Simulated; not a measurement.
# Molecular dynamics of C$_{2}$H$_{9}$GaN$_{2}$ (part 3 of 3)

The same run, continued: C$_{2}$H$_{9}$GaN$_{2}$, SMILES C[CH2][Ga]([NH2])[NH2]; RKS r2SCAN/6-31G*. The geometry comes from this level: PBE0-D4/def2-TZVP.

Geometry of the input (Å):
```
C  -1.2921  1.4660  0.7382
C  0.1540  1.2377  0.3104
Ga 0.5308  -0.5925  -0.3031
N  -0.7573  -1.8820  -0.2386
N  2.1457  -1.1095  -0.9738
H  -1.9902  1.2781  -0.0822
H  -1.4601  2.4932  1.0760
H  -1.5785  0.8048  1.5606
H  0.4298  1.9262  -0.4948
H  0.8372  1.4635  1.1358
H  -0.6542  -2.8053  -0.6225
H  -1.7150  -1.6845  -0.0068
H  2.3840  -2.0652  -1.1761
H  2.9659  -0.5308  -0.9233
```

Trajectory as extended XYZ, continued
```
14
Properties=species:S:1:pos:R:3:forces:R:3 step=20 time_fs=40.0 energy=-57568.38558 temperature=205.6
C    -1.2503    1.5698    0.7667   -1.2203   0.8310   0.1615
C     0.1477    1.2791    0.2953   -0.2919  -1.2633   0.1203
Ga    0.5188   -0.6025   -0.2730   -0.4536   0.0026   0.1228
N    -0.7337   -1.9927   -0.4166   -0.1370   0.0852   0.7145
N     2.1213   -1.0800   -1.0121    0.1391  -0.4015   0.0131
H    -1.9806    1.1958    0.0327   -0.1068  -0.0021   0.2422
H    -1.4580    2.6643    0.8661    0.2806  -0.4088  -0.2213
H    -1.5173    1.1871    1.7611    0.1878  -0.4290  -0.1345
H     0.3543    1.8985   -0.5434    0.3436   0.6266  -1.1424
H     0.8665    1.5532    1.0349    0.8110   0.2092   0.8073
H    -0.3457   -2.9365   -0.3089   -0.0310   0.3513  -0.1560
H    -1.5070   -1.9300    0.2616    0.3100   0.0451  -0.4344
H     2.2613   -2.0955   -1.1328    0.3217   0.8675   0.1107
H     2.9597   -0.5644   -0.7379   -0.1532  -0.5140  -0.2038
14
Properties=species:S:1:pos:R:3:forces:R:3 step=21 time_fs=42.0 energy=-57568.43369 temperature=229.0
C    -1.2506    1.5807    0.7737   -0.7886  -0.6144   0.1107
C     0.1489    1.2735    0.2877    0.5169   0.1944  -0.0393
Ga    0.5179   -0.6030   -0.2712   -0.4468  -0.1579   0.0864
N    -0.7319   -1.9979   -0.4197    0.2953   0.6436   0.2174
N     2.1130   -1.0806   -1.0074    0.2793  -0.1047  -0.1280
H    -1.9705    1.2004    0.0518   -0.4036  -0.1573  -0.1329
H    -1.4504    2.6374    0.8366    0.0741   0.8170   0.0821
H    -1.5370    1.1661    1.7581    0.3683  -0.1356  -0.2467
H     0.3603    1.9343   -0.5799    0.0286  -0.3745   0.1476
H     0.8676    1.5885    1.0590    0.1871  -0.1846  -0.0840
H    -0.3371   -2.9326   -0.3398   -0.0350   0.0674  -0.0057
H    -1.4883   -1.9067    0.2515   -0.1447  -0.1518  -0.0308
H     2.3593   -2.0437   -1.1680   -0.2716  -0.4431  -0.1053
H     2.9696   -0.6174   -0.7721    0.3409   0.6014   0.1285
14
Properties=species:S:1:pos:R:3:forces:R:3 step=22 time_fs=44.0 energy=-57568.25686 temperature=134.6
C    -1.2536    1.5896    0.7811   -0.4938  -1.1988  -0.3886
C     0.1518    1.2684    0.2799    0.9455   1.2083   0.1497
Ga    0.5168   -0.6036   -0.2694   -0.4378  -0.2874   0.0565
N    -0.7293   -2.0013   -0.4222    0.5940   1.1808  -0.2020
N     2.1055   -1.0816   -1.0031    1.3566  -0.2273  -0.2198
H    -1.9759    1.1991    0.0659   -0.3713  -0.1115  -0.2255
H    -1.4398    2.6417    0.8102   -0.0324   1.0368   0.3053
H    -1.5427    1.1398    1.7457    0.4042   0.1115  -0.0566
H     0.3674    1.9559   -0.6108   -0.1515  -0.9505   0.8842
H     0.8758    1.6169    1.0800   -0.3347  -0.5355  -0.8185
H    -0.3298   -2.9261   -0.3711    0.0067  -0.2817   0.1198
H    -1.4751   -1.8891    0.2402   -0.5218  -0.2996   0.3076
H     2.4472   -2.0086   -1.2073   -0.9004  -0.7301  -0.1573
H     2.9927   -0.6474   -0.8016   -0.0633   1.0849   0.2454
14
Properties=species:S:1:pos:R:3:forces:R:3 step=23 time_fs=46.0 energy=-57568.20424 temperature=99.0
C    -1.2581    1.5948    0.7873   -0.4871  -0.3261  -1.2056
C     0.1578    1.2672    0.2726    0.4347   1.0610   0.4790
Ga    0.5155   -0.6044   -0.2676   -0.4047  -0.3516   0.0377
N    -0.7250   -2.0015   -0.4253    0.2711   1.1516   0.0788
N     2.1016   -1.0832   -0.9993    2.8307  -0.6675  -0.4065
H    -1.9956    1.1934    0.0714   -0.0290   0.1372  -0.0042
H    -1.4305    2.6858    0.7953    0.0524  -0.2655   0.4287
H    -1.5329    1.1177    1.7310    0.3048   0.2270   0.3184
H     0.3688    1.9411   -0.6079   -0.1016  -0.6983   0.5504
H     0.8712    1.6249    1.0696   -0.2092  -0.5365  -0.7046
H    -0.3222   -2.9303   -0.3979   -0.1351  -0.1035   0.1860
H    -1.4819   -1.8830    0.2406   -0.1128  -0.4693  -0.0280
H     2.5010   -2.0013   -1.2529   -1.4540   0.0157   0.0955
H     3.0134   -0.6360   -0.8218   -0.9602   0.8258   0.1743
14
Properties=species:S:1:pos:R:3:forces:R:3 step=24 time_fs=48.0 energy=-57568.25153 temperature=128.8
C    -1.2642    1.5989    0.7896   -0.2702   0.1889  -1.5240
C     0.1652    1.2695    0.2668   -0.8547  -0.1855   0.8710
Ga    0.5139   -0.6053   -0.2657   -0.2689  -0.3708  -0.0380
N    -0.7200   -1.9985   -0.4282   -0.0590   0.7349   0.4039
N     2.1056   -1.0866   -0.9966    2.5639  -0.4153  -0.3874
H    -2.0165    1.1930    0.0768    0.2158   0.3008   0.1600
H    -1.4192    2.7199    0.7969    0.0539  -1.0867   0.4661
H    -1.5114    1.1042    1.7285    0.1974   0.3229   0.4285
H     0.3662    1.8994   -0.5839    0.1448   0.2654  -0.7193
H     0.8586    1.6123    1.0321    0.4964  -0.1681   0.1926
H    -0.3197   -2.9385   -0.4177   -0.2760   0.2613   0.1831
H    -1.4930   -1.8948    0.2400    0.2902  -0.4937  -0.3612
H     2.4992   -1.9935   -1.2950   -1.2797   0.1483   0.2048
H     2.9974   -0.5928   -0.8353   -0.9538   0.4977   0.1201
14
Properties=species:S:1:pos:R:3:forces:R:3 step=25 time_fs=50.0 energy=-57568.37182 temperature=205.7
C    -1.2712    1.6036    0.7870    0.3168  -0.2288  -0.9454
C     0.1699    1.2711    0.2638   -1.7158  -0.9460   0.7198
Ga    0.5121   -0.6065   -0.2638   -0.0446  -0.3749  -0.1752
N    -0.7151   -1.9934   -0.4300   -0.0368   0.4735   0.2917
N     2.1167   -1.0912   -0.9950    0.6268   0.4756   0.0616
H    -2.0291    1.2041    0.0883    0.1289   0.2121   0.0528
H    -1.4057    2.7124    0.8163   -0.0516  -0.7062   0.3997
H    -1.4821    1.1030    1.7424    0.1253   0.4440   0.1072
H     0.3692    1.8677   -0.5873    0.2524   0.7309  -1.2919
H     0.8649    1.5932    1.0019    0.9561   0.1726   0.8531
H    -0.3279   -2.9368   -0.4306   -0.1380   0.1987   0.0926
H    -1.4931   -1.9257    0.2255    0.0570  -0.2864  -0.1781
H     2.4482   -1.9799   -1.3294   -0.4251  -0.5052  -0.0366
H     2.9447   -0.5304   -0.8444   -0.0513   0.3400   0.0488
14
Properties=species:S:1:pos:R:3:forces:R:3 step=26 time_fs=52.0 energy=-57568.45681 temperature=252.3
C    -1.2773    1.6076    0.7814    1.1142  -1.1564  -0.0745
C     0.1690    1.2697    0.2631   -0.8486   0.0002  -0.0386
Ga    0.5103   -0.6079   -0.2621    0.1693  -0.3493  -0.2893
N    -0.7103   -1.9870   -0.4310    0.0271   0.4068   0.0480
N     2.1295   -1.0945   -0.9933   -0.8192   0.9245   0.5191
H    -2.0369    1.2234    0.1020   -0.1699  -0.0324  -0.2103
H    -1.3941    2.6779    0.8512   -0.1842   0.5587   0.2783
H    -1.4480    1.1188    1.7605    0.0047   0.3816  -0.2322
H     0.3818    1.8640   -0.6404   -0.0245  -0.0457   0.0470
H     0.9080    1.5807    1.0043    0.1515   0.0209   0.1526
H    -0.3414   -2.9274   -0.4400    0.1876  -0.1769  -0.0556
H    -1.4909   -1.9676    0.2041   -0.4089   0.0067   0.1806
H     2.3808   -1.9856   -1.3654    0.2637  -0.4535  -0.1331
H     2.8898   -0.4545   -0.8516    0.5372  -0.0852  -0.1920
14
Properties=species:S:1:pos:R:3:forces:R:3 step=27 time_fs=54.0 energy=-57568.31750 temperature=179.7
C    -1.2797    1.6079    0.7755    1.5123  -1.0854   0.3202
C     0.1654    1.2683    0.2622    0.1885   0.6911  -0.4598
Ga    0.5086   -0.6095   -0.2605    0.3409  -0.2577  -0.3244
N    -0.7054   -1.9795   -0.4318   -0.4017  -0.0417   0.2591
N     2.1402   -1.0953   -0.9900   -1.0305   0.6055   0.5641
H    -2.0513    1.2416    0.1076   -0.2330  -0.1423  -0.2383
H    -1.3895    2.6646    0.8969   -0.1873   0.9861   0.0582
H    -1.4135    1.1494    1.7698   -0.1738   0.0325  -0.2186
H     0.3936    1.8585   -0.6919   -0.2448  -0.5605   1.0976
H     0.9571    1.5689    1.0125   -0.7865  -0.1507  -0.6171
H    -0.3477   -2.9247   -0.4516    0.3263  -0.1476  -0.1672
H    -1.5045   -2.0095    0.1895   -0.2011   0.2492   0.0283
H     2.3231   -2.0088   -1.4067    0.5103   0.7259   0.2228
H     2.8552   -0.3816   -0.8662    0.3802  -0.9043  -0.5248
14
Properties=species:S:1:pos:R:3:forces:R:3 step=28 time_fs=56.0 energy=-57568.23870 temperature=132.6
C    -1.2774    1.6047    0.7706    1.2083   0.3387   0.3021
C     0.1625    1.2691    0.2599    0.3275   0.4413  -0.5162
Ga    0.5071   -0.6112   -0.2590    0.4624  -0.1174  -0.3043
N    -0.7016   -1.9720   -0.4320   -0.8433  -0.8339   0.5406
N     2.1480   -1.0944   -0.9852   -1.2823   0.5402   0.7068
H    -2.0746    1.2544    0.1041    0.1191  -0.0333   0.0795
H    -1.3921    2.6890    0.9451   -0.0333  -0.0931  -0.3605
H    -1.3854    1.1814    1.7708   -0.3324  -0.3955   0.0441
H     0.3961    1.8314   -0.7016   -0.2391  -0.3807   0.9930
H     0.9763    1.5512    0.9971   -0.9379  -0.0622  -0.5911
H    -0.3416   -2.9277   -0.4696    0.2079   0.2984  -0.1876
H    -1.5258   -2.0421    0.1759    0.2936   0.4180  -0.2882
H     2.2846   -2.0042   -1.4396    0.6795   1.0217   0.2423
H     2.8350   -0.3430   -0.9010    0.3700  -1.1423  -0.6606
14
Properties=species:S:1:pos:R:3:forces:R:3 step=29 time_fs=58.0 energy=-57568.27771 temperature=151.8
C    -1.2711    1.6026    0.7667    0.7227   1.1844   0.4481
C     0.1605    1.2714    0.2559   -0.5521  -0.6134  -0.1626
Ga    0.5058   -0.6130   -0.2577    0.4929   0.0374  -0.2712
N    -0.7001   -1.9668   -0.4306   -0.6709  -1.0836   0.3564
N     2.1524   -1.0920   -0.9785   -1.6983   0.8414   1.1741
H    -2.0936    1.2660    0.1036    0.4475   0.0536   0.3223
H    -1.3960    2.7101    0.9797    0.1070  -0.8288  -0.6742
H    -1.3700    1.1984    1.7734   -0.3840  -0.5829   0.0725
H     0.3894    1.7895   -0.6732    0.0058   0.3928  -0.2669
H     0.9595    1.5311    0.9589   -0.1954   0.2531   0.2176
H    -0.3274   -2.9193   -0.4949    0.1045   0.3973  -0.1560
H    -1.5360   -2.0588    0.1512    0.2172   0.4321  -0.1707
H     2.2721   -1.9604   -1.4634    0.7150   0.0368  -0.3122
H     2.8290   -0.3481   -0.9614    0.6882  -0.5201  -0.5771
14
Properties=species:S:1:pos:R:3:forces:R:3 step=30 time_fs=60.0 energy=-57568.32279 temperature=191.2
C    -1.2624    1.6043    0.7641    0.4592   0.8983   0.9251
C     0.1568    1.2716    0.2513   -1.4328  -1.5011   0.0644
Ga    0.5048   -0.6148   -0.2566    0.4218   0.2122  -0.2531
N    -0.7004   -1.9646   -0.4283   -0.0648  -0.5881  -0.1094
N     2.1521   -1.0873   -0.9684   -1.2518   0.8057   1.1418
H    -2.0954    1.2797    0.1155    0.3824  -0.0341   0.1863
H    -1.3958    2.6994    0.9886    0.1609  -0.5507  -0.6547
H    -1.3693    1.1930    1.7788   -0.3053  -0.4682  -0.2347
H     0.3829    1.7626   -0.6549    0.2208   0.9949  -1.3561
H     0.9352    1.5205    0.9288    0.6956   0.5445   1.0399
H    -0.3092   -2.8955   -0.5264    0.1017  -0.0296  -0.1213
H    -1.5379   -2.0590    0.1198   -0.3342   0.2728   0.2457
H     2.2870   -1.9149   -1.4994    0.4062  -0.5430  -0.5363
H     2.8493   -0.3732   -1.0442    0.5400  -0.0136  -0.3376
```

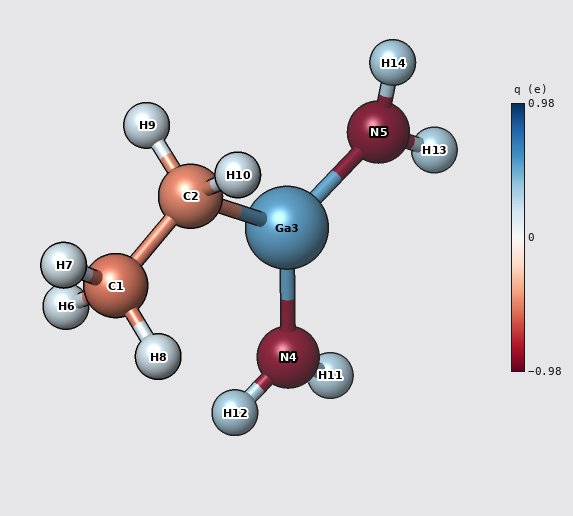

*Mulliken charges, as the colour of each atom (ball-and-stick view, seen at a tilt; atoms are numbered from 1 in the order of the input).*

By element: C −0.51 to −0.48, Ga +0.56, N −0.93 to −0.91 and H +0.16 to +0.34 e.

Summary

```csv
quantity,value
outcome,finished
mean temperature over the second half,166 K
trajectory,"30 steps, 60 fs"
ensemble,nvt_nose_hoover
temperature in the input,300 K
time step,2 fs
potential energy (last step),−57568.3228 eV
SCF solution under orbital rotations (last step),stable
largest force (length of the vector) (last step),2.076 eV/Å
dipole moment (last step),0.58 D
wall time,86 s (CPU time 5.5 min)
peak memory,0.6 GiB
```

Remarks

So short a trajectory is not equilibrated. The mean temperature stays far from the 300 K of the thermostat over the second half: the run isn't equilibrated.

Hardware: 4 threads of Arm Neoverse V2. The host was shared with other jobs. The program was a development build.
